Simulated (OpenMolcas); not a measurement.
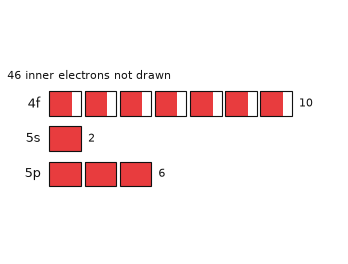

The outer shells of the leading configuration of the lowest level: a box for each of the 2l + 1 orbitals, shaded by the share of the shell that is filled, with the electron count at the right.

## Run report: Ho³⁺ complex, multiconfigurational calculation (part 1 of 2)

Ho³⁺ with 8 ligands (F; cube, 2.33 Å), neutralised by 8 outer point charges of +0.62 e, whose field is part of the energies. Computed at this level: state-averaged CASSCF, active space 10 electrons in the shell 4f, basis ANO-RCC-VDZP on the metal and ANO-RCC-VDZP on the ligands, DKH2 scalar Hamiltonian, spin-orbit coupling by RASSI with atomic mean-field integrals (OpenMolcas).

## The input
```
&GATEWAY
Coord
9

Ho 0.0 0.0 0.0
F 1.345226 1.345226 1.345226
F 1.345226 1.345226 -1.345226
F 1.345226 -1.345226 1.345226
F 1.345226 -1.345226 -1.345226
F -1.345226 1.345226 1.345226
F -1.345226 1.345226 -1.345226
F -1.345226 -1.345226 1.345226
F -1.345226 -1.345226 -1.345226
Basis=Ho.ANO-RCC-VDZP,F.ANO-RCC-VDZP
Group=XYZ
NoMove
AngMom=0.0 0.0 0.0
AMFI
RICD
XField
4 Angstrom 0
2.961807 2.961807 2.961807 0.625000
2.961807 2.961807 -2.961807 0.625000
2.961807 -2.961807 2.961807 0.625000
2.961807 -2.961807 -2.961807 0.625000
&SEWARD
&RASSCF
FileOrb=start.orb
Symmetry=1
Spin=5
nActEl=10 0 0
Inactive=35 32
Ras2=0 7
CIRoot=35 35 1
SDav=35
CIMx=300
Iter=150 100
PrWF=0.3
OrbListing=Nothing
MaxOrb=0
LevShft=1.0
>>> COPY $Project.JobIph JOB001
&RASSCF
FileOrb=start.orb
Symmetry=1
Spin=3
nActEl=10 0 0
Inactive=35 32
Ras2=0 7
CIRoot=162 162 1
SDav=210
CIMx=300
Iter=150 100
PrWF=0.3
OrbListing=Nothing
MaxOrb=0
CIOnly
LevShft=1.0
>>> COPY $Project.JobIph JOB002
&RASSCF
FileOrb=start.orb
Symmetry=1
Spin=1
nActEl=10 0 0
Inactive=35 32
Ras2=0 7
CIRoot=162 162 1
SDav=196
CIMx=300
Iter=150 100
PrWF=0.3
OrbListing=Nothing
MaxOrb=0
CIOnly
LevShft=1.0
>>> COPY $Project.JobIph JOB003
&RASSI
NrOfJobIphs=3 30 105 31
1 2 3 4 5 6 7 8 9 10 11 12 13 14 15 16 17 18 19 20 21 22 23 24 25 26 27
28 29 30
1 2 3 4 5 6 7 8 9 10 11 12 13 14 15 16 17 18 19 20 21 22 23 24 25 26 27
28 29 30 31 32 33 34 35 36 37 38 39 40 41 42 43 44 45 46 47 48 49 50 51
52 53 54 55 56 57 58 59 60 61 62 63 64 65 66 67 68 69 70 71 72 73 74 75
76 77 78 79 80 81 82 83 84 85 86 87 88 89 90 91 92 93 94 95 96 97 98 99
100 101 102 103 104 105
1 2 3 4 5 6 7 8 9 10 11 12 13 14 15 16 17 18 19 20 21 22 23 24 25 26 27
28 29 30 31
IphNames
JOB001
JOB002
JOB003
EJob
SpinOrbit
DIPRint=1.0
SOCoupling=1000.0
Subsets=2
Property=9
'ANGMOM' 1 'ANGMOM' 2 'ANGMOM' 3 'MLTPL  1' 1 'MLTPL  1' 2 'MLTPL  1' 3
'AMFI' 1 'AMFI' 2 'AMFI' 3
SOProperty=3
'ANGMOM' 1 'ANGMOM' 2 'ANGMOM' 3
```

The file start.orb holds starting orbitals from an earlier step. A driver script formed the levels outside the program, from RASSI's spin-orbit matrix and the active-space energies, averaged over the components of each term or state.

Launched with:
```bash
OMP_NUM_THREADS=1 MOLCAS_MEM=2457 MOLCAS_PROJECT=a pymolcas a.inp > a.log  # once for each step of the input, in one work folder
```

## The program's output (extracts)
```
--- SEWARD ---
Basis set label: HO.ANO-RCC...7S6P4D2F1G.

      Electronic valence basis set:
      ------------------
      Associated Effective Charge  67.000000 au
      Associated Actual Charge     67.000000 au
      Nuclear Model: Point charge

      Shell  nPrim  nBasis  Cartesian Spherical Contaminant
         s      25       7        X
         p      22       6        X
         d      15       4                 X
         f      11       2                 X
         g       4       1                 X
                  Relativistic Douglas-Kroll-Hess integrals:
                    - DKH order of Hamiltonian: 2
                    - DKH order of Properties : 0
                  Atomic mean-field integrals
--- RASSCF ---
Wave function specifications:
      -----------------------------

      Number of closed shell electrons         134
      Number of electrons in active shells      10
      Max number of holes in RAS1 space          0
      Max nr of electrons in RAS3 space          0
      Number of inactive orbitals               67
      Number of active orbitals                  7
      Number of secondary orbitals             106
      Spin quantum number                      2.0
      State symmetry                             1
Orbital specifications:
      -----------------------

      Symmetry species                           1   2
                                                ag  au
      Frozen orbitals                            0   0
      Inactive orbitals                         35  32
      Active orbitals                            0   7
      RAS1 orbitals                              0   0
      RAS2 orbitals                              0   7
      RAS3 orbitals                              0   0
      Secondary orbitals                        57  49
      Deleted orbitals                           0   0
      Number of basis functions                 92  88
      Number of CSFs                            35
      Number of root(s) required                35
      Iter CI   SX   CI       RASSCF       Energy    max ROT     max BLB   max BLB  Level Ln srch  Step   QN
          iter iter root      energy       change     param      element    value   shift minimum  type update
 Nr of preliminary CI iterations:   1
      Total energies have been shifted. Add               -13000.00 au
        1   1    9    0  -402.04086503    0.00E+00  -5.06E-02   22  65 2 -3.68E-01*  1.41   0.00    SX    NO
        2   1   11    0  -403.03073795   -9.90E-01* -2.53E-02   17  56 2 -1.22E-01*  0.89   0.00    SX    NO
        3   1   10    0  -403.17919804   -1.48E-01* -9.64E-03   34  41 2  5.50E-02*  0.92   0.00    SX    NO
        4   1   10    0  -403.19730155   -1.81E-02*  7.69E-03   38  45 2 -4.10E-02*  0.81   0.00    SX    NO
        5   1   10    0  -403.20334918   -6.05E-03*  3.85E-03   34  41 2  2.88E-02*  0.87   0.95    QN   YES
        6   1    9    0  -403.20654394   -3.19E-03* -2.12E-03   36  43 2  9.25E-03*  0.84   1.57    LS   YES
        7   1    9    0  -403.20702795   -4.84E-04*  8.59E-04   12  49 2 -5.02E-03*  0.83   1.03    QN   YES
        8   1    8    0  -403.20724205   -2.14E-04*  9.00E-04   29  80 2 -2.64E-03*  0.83   2.06    LS   YES
        9   1    8    0  -403.20731910   -7.70E-05* -3.05E-04   12  52 2 -1.58E-03*  0.83   1.01    QN   YES
       10   1    8    0  -403.20734264   -2.35E-05*  1.97E-04   12  49 2  6.59E-04*  0.83   1.65    LS   YES
       11   1    8    0  -403.20734687   -4.24E-06* -1.21E-04   29  80 2  1.13E-03*  0.83   0.99    QN   YES
       12   1    7    0  -403.20735073   -3.86E-06* -5.20E-05   14  53 2  3.14E-04*  0.83   1.43    LS   YES
       13   1    7    0  -403.20735111   -3.82E-07* -2.56E-05   11  51 2  1.68E-04*  0.83   0.98    QN   YES
       14   1    6    0  -403.20735129   -1.78E-07* -1.42E-05   11  51 2  4.93E-05   0.83   1.37    QN   YES
       15   1    5    0  -403.20735131   -1.91E-08* -2.13E-05   13  53 2 -9.84E-06   0.83   2.50    LS   YES
       16   1    6    0  -403.20735127    3.57E-08* -1.32E-05   11  51 2 -7.05E-05   0.83   0.12    LS   YES
       17   1    6    0  -403.20735130   -3.29E-08* -5.71E-06   13  54 1  2.75E-05   0.83   1.45    QN   YES
       18   1    5    0  -403.20735131   -5.38E-09   1.96E-06   22  49 2  4.88E-06   0.83   1.13    QN   YES
      Convergence after 18 iterations
       19   1    5    0  -403.20735131   -7.11E-10   1.96E-06   22  49 2  2.71E-06   0.83   1.13    QN   YES
      Natural orbitals and occupation numbers for root  1
      sym 2:   1.166677   1.000000   1.833323   1.166677   1.833323   1.833323   1.166677
      Natural orbitals and occupation numbers for root  2
      sym 2:   1.413932   1.015806   1.983448   1.010629   1.412670   1.578088   1.585428
      Natural orbitals and occupation numbers for root  3
      sym 2:   1.754815   1.020282   1.927193   1.067022   1.712020   1.282310   1.236357
::    RASSCF root number  1 Total energy: -13403.28948841
::    RASSCF root number  2 Total energy: -13403.28889608
::    RASSCF root number  3 Total energy: -13403.28889608
::    RASSCF root number  4 Total energy: -13403.28889608
::    RASSCF root number  5 Total energy: -13403.28875639
::    RASSCF root number  6 Total energy: -13403.28855922
::    RASSCF root number  7 Total energy: -13403.28855922
::    RASSCF root number  8 Total energy: -13403.28855922
::    RASSCF root number  9 Total energy: -13403.28712423
::    RASSCF root number 10 Total energy: -13403.28712423
::    RASSCF root number 11 Total energy: -13403.28668637
::    RASSCF root number 12 Total energy: -13403.28668637
::    RASSCF root number 13 Total energy: -13403.28668637
::    RASSCF root number 14 Total energy: -13403.20861489
::    RASSCF root number 15 Total energy: -13403.20736545
::    RASSCF root number 16 Total energy: -13403.20720792
::    RASSCF root number 17 Total energy: -13403.20720792
::    RASSCF root number 18 Total energy: -13403.20720792
::    RASSCF root number 19 Total energy: -13403.20709117
::    RASSCF root number 20 Total energy: -13403.20709117
::    RASSCF root number 21 Total energy: -13403.20709117
::    RASSCF root number 22 Total energy: -13403.16223897
::    RASSCF root number 23 Total energy: -13403.16223897
::    RASSCF root number 24 Total energy: -13403.16187124
::    RASSCF root number 25 Total energy: -13403.16187124
::    RASSCF root number 26 Total energy: -13403.16187124
::    RASSCF root number 27 Total energy: -13403.16142150
::    RASSCF root number 28 Total energy: -13403.15980550
::    RASSCF root number 29 Total energy: -13403.15980550
::    RASSCF root number 30 Total energy: -13403.15980550
--- RASSCF ---
Wave function specifications:
      -----------------------------

      Number of closed shell electrons         134
      Number of electrons in active shells      10
      Max number of holes in RAS1 space          0
      Max nr of electrons in RAS3 space          0
      Number of inactive orbitals               67
      Number of active orbitals                  7
      Number of secondary orbitals             106
      Spin quantum number                      1.0
      State symmetry                             1
Orbital specifications:
      -----------------------

      Symmetry species                           1   2
                                                ag  au
      Frozen orbitals                            0   0
      Inactive orbitals                         35  32
      Active orbitals                            0   7
      RAS1 orbitals                              0   0
      RAS2 orbitals                              0   7
      RAS3 orbitals                              0   0
      Secondary orbitals                        57  49
      Deleted orbitals                           0   0
      Number of basis functions                 92  88
      Number of CSFs                           210
      Number of root(s) required               162
      Iter CI   SX   CI       RASSCF       Energy    max ROT     max BLB   max BLB  Level Ln srch  Step   QN
          iter iter root      energy       change     param      element    value   shift minimum  type update
 Nr of preliminary CI iterations:   1
        1   1    0    0-13403.09771008    0.00E+00   0.00E+00   36  43 2 -1.02E-02*  0.00   0.00    SX    NO
      Natural orbitals and occupation numbers for root  1
      sym 2:   1.398165   1.388775   1.455376   1.414146   1.427053   1.459626   1.456858
      Natural orbitals and occupation numbers for root  2
      sym 2:   1.407863   1.388858   1.457676   1.400249   1.455369   1.458730   1.431255
      Natural orbitals and occupation numbers for root  3
      sym 2:   1.388780   1.399944   1.458828   1.408076   1.431318   1.456190   1.456863
::    RASSCF root number  1 Total energy: -13403.19210327
::    RASSCF root number  2 Total energy: -13403.19210327
::    RASSCF root number  3 Total energy: -13403.19210327
::    RASSCF root number  4 Total energy: -13403.19210129
::    RASSCF root number  5 Total energy: -13403.19210129
::    RASSCF root number  6 Total energy: -13403.19210129
::    RASSCF root number  7 Total energy: -13403.19208977
::    RASSCF root number  8 Total energy: -13403.19208977
::    RASSCF root number  9 Total energy: -13403.19190876
::    RASSCF root number 10 Total energy: -13403.19190876
::    RASSCF root number 11 Total energy: -13403.19190876
::    RASSCF root number 12 Total energy: -13403.19185816
::    RASSCF root number 13 Total energy: -13403.19185816
::    RASSCF root number 14 Total energy: -13403.19185816
::    RASSCF root number 15 Total energy: -13403.19182907
::    RASSCF root number 16 Total energy: -13403.16565848
::    RASSCF root number 17 Total energy: -13403.16565848
::    RASSCF root number 18 Total energy: -13403.16565848
::    RASSCF root number 19 Total energy: -13403.16558159
::    RASSCF root number 20 Total energy: -13403.16558159
::    RASSCF root number 21 Total energy: -13403.16527186
::    RASSCF root number 22 Total energy: -13403.16527186
::    RASSCF root number 23 Total energy: -13403.16527186
::    RASSCF root number 24 Total energy: -13403.16448140
::    RASSCF root number 25 Total energy: -13403.16448140
::    RASSCF root number 26 Total energy: -13403.16448140
::    RASSCF root number 27 Total energy: -13403.15565424
::    RASSCF root number 28 Total energy: -13403.15565424
::    RASSCF root number 29 Total energy: -13403.15524667
::    RASSCF root number 30 Total energy: -13403.15524667
--- RASSCF ---
Wave function specifications:
      -----------------------------

      Number of closed shell electrons         134
      Number of electrons in active shells      10
      Max number of holes in RAS1 space          0
      Max nr of electrons in RAS3 space          0
      Number of inactive orbitals               67
      Number of active orbitals                  7
      Number of secondary orbitals             106
      Spin quantum number                      0.0
      State symmetry                             1
Orbital specifications:
      -----------------------

      Symmetry species                           1   2
                                                ag  au
      Frozen orbitals                            0   0
      Inactive orbitals                         35  32
      Active orbitals                            0   7
      RAS1 orbitals                              0   0
      RAS2 orbitals                              0   7
      RAS3 orbitals                              0   0
      Secondary orbitals                        57  49
      Deleted orbitals                           0   0
      Number of basis functions                 92  88
      Number of CSFs                           196
      Number of root(s) required               162
      Iter CI   SX   CI       RASSCF       Energy    max ROT     max BLB   max BLB  Level Ln srch  Step   QN
          iter iter root      energy       change     param      element    value   shift minimum  type update
 Nr of preliminary CI iterations:   1
        1   1    0    0-13403.01637208    0.00E+00   0.00E+00   36  43 2 -1.77E-02*  0.00   0.00    SX    NO
      Natural orbitals and occupation numbers for root  1
      sym 2:   1.264732   1.056389   1.807707   1.324954   1.637916   1.612866   1.295436
      Natural orbitals and occupation numbers for root  2
      sym 2:   1.276181   1.056485   1.656659   1.261257   1.625818   1.785257   1.338344
      Natural orbitals and occupation numbers for root  3
      sym 2:   1.331241   1.056438   1.795811   1.282499   1.660613   1.606287   1.267110
::    RASSCF root number  1 Total energy: -13403.13422684
::    RASSCF root number  2 Total energy: -13403.13422684
::    RASSCF root number  3 Total energy: -13403.13422684
::    RASSCF root number  4 Total energy: -13403.13370478
::    RASSCF root number  5 Total energy: -13403.13370478
::    RASSCF root number  6 Total energy: -13403.13361808
::    RASSCF root number  7 Total energy: -13403.13361808
::    RASSCF root number  8 Total energy: -13403.13361808
::    RASSCF root number  9 Total energy: -13403.13353675
::    RASSCF root number 10 Total energy: -13403.13285252
::    RASSCF root number 11 Total energy: -13403.13285252
::    RASSCF root number 12 Total energy: -13403.13285252
::    RASSCF root number 13 Total energy: -13403.13232804
::    RASSCF root number 14 Total energy: -13403.13232804
::    RASSCF root number 15 Total energy: -13403.13232804
::    RASSCF root number 16 Total energy: -13403.13232601
::    RASSCF root number 17 Total energy: -13403.13232601
::    RASSCF root number 18 Total energy: -13403.11629843
::    RASSCF root number 19 Total energy: -13403.11629843
::    RASSCF root number 20 Total energy: -13403.11532749
::    RASSCF root number 21 Total energy: -13403.11532749
::    RASSCF root number 22 Total energy: -13403.11532749
::    RASSCF root number 23 Total energy: -13403.10319926
::    RASSCF root number 24 Total energy: -13403.10319926
::    RASSCF root number 25 Total energy: -13403.10319926
::    RASSCF root number 26 Total energy: -13403.10160089
::    RASSCF root number 27 Total energy: -13403.10160089
::    RASSCF root number 28 Total energy: -13403.10158149
::    RASSCF root number 29 Total energy: -13403.10158149
::    RASSCF root number 30 Total energy: -13403.10158149
```

(Continued in part 2.) Outcome of the run: converged.

The OpenMolcas run behind this (9 atoms in its input) took 1.7 min (wall time) on one thread of Arm Neoverse V2. The host was shared with other jobs, which can slow a run.
